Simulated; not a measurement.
# Electrostatic potential of 1T-CaCl₂ under WGe₂As₄

1T-CaCl₂ under WGe₂As₄ between vacuum on both sides (PBE-D3(BJ), 12 × 12 k-points in the plane). The curve is the electrostatic potential energy of an electron, averaged over planes parallel to the surface; zero is the valence edge.

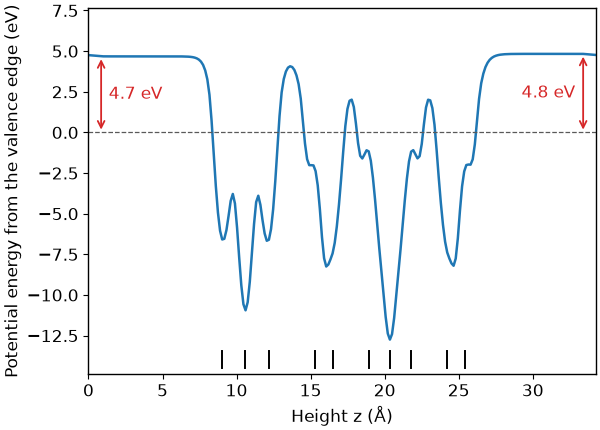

Away from the layers the potential is flat, and its height above the valence edge is the ionisation energy: 4.8 eV on the upper face and 4.7 eV on the lower one. The difference of 0.1 eV is the step that the slab's dipole makes between its two sides. The ticks at the foot mark the ten atomic layers, 16.4 Å from the first to the last. Near the atoms the curve depends on how their cores are smoothed; only its flat parts count here. PBE puts the valence edge too high as a rule, so measured ionisation energies tend to be larger. Both sheets share one cell in the plane, so at least one of them is strained.

Unless a measurement is named, the values are calculated.

Cost of the run (SCF, bands and DOS, PBE-D3(BJ), CaGe2As4WCl2, 10 atoms, k-mesh 12×12×1, cutoff 420 eV): 55 s of wall time on 4 threads of Intel Xeon Platinum 8375C at 2.90GHz (Ice Lake), shared host.
